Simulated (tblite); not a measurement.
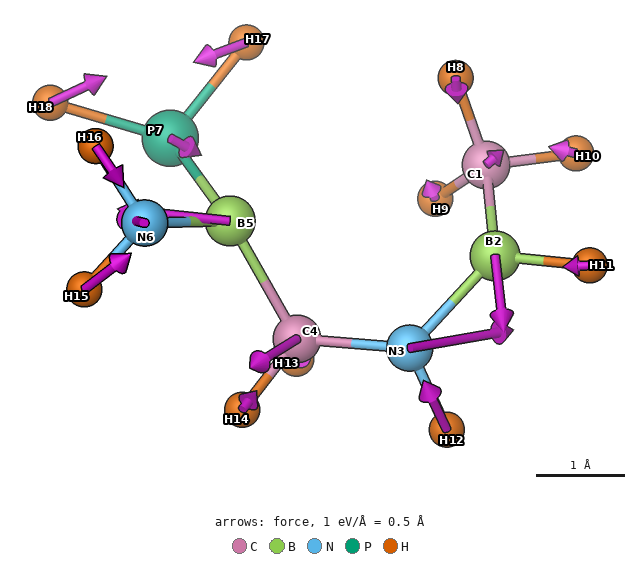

Starting geometry of C2H11B2N2P with the computed forces as purple arrows. Style: ball-and-stick. Shown at a tilt.

All numbers below come from GFN2-xTB geometry optimisation, gas phase (tblite 0.8.0). 

### What follows when this structure is relaxed?

It isn't relaxed: the largest force vector, on N3, is 3.14 eV/Å. The final displacements have little in common with the starting forces (cosine between the two patterns 0.26). The atom that moves furthest after the best rigid fit is H17 (2.86 Å). By element the largest moves are H 2.86 Å, P 1.87 Å, N 1.05 Å, C 0.76 Å, B 0.58 Å. Among the contacts that change: B5–N6 1.533 → 1.378 Å, B2–N3 1.487 → 1.379 Å, P7–H18 1.452 → 1.386 Å, P7–H17 1.450 → 1.384 Å. Among the angles between lasting bonds that change: H17–P7–H18 113.3° → 93.3°, B5–N6–H15 105.8° → 121.3°, B5–N6–H16 110.9° → 125.3°. Among other motions, groups turn about C1–B2 by about 30°. Over 185 geometry steps the energy falls by 274.1 kJ/mol. Cost: 1.3 s on 1 thread of Arm Neoverse V1, with other jobs on the host.
